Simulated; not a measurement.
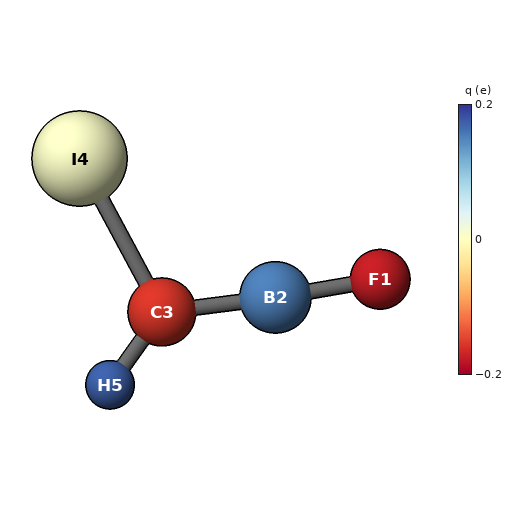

Atoms are coloured by their Mulliken charges. The geometry was computed by an optimisation with PBE0-D4/def2-TZVP. No frequency run is at hand to confirm it as a minimum. Properties computed with RKS PBE0-D4/def2-TZVP, core potentials on I.

Which atom carries the highest charge (most positive or least negative)?

H5 (0.17 e).

And the lowest?

F1 (−0.17 e).

List the Mulliken charges.

| atom | value (e) |
| --- | --- |
| F1 | −0.17 |
| B2 | 0.15 |
| C3 | −0.15 |
| I4 | 0.01 |
| H5 | 0.17 |

Mulliken values depend strongly on the basis set and can even reverse the polarity of a bond.

Time and hardware: the PBE0-D4/def2-TZVP run behind this (5 atoms in its input) took 23 s on 2 threads of Arm Neoverse V1. The host was shared, and the program was a development build.
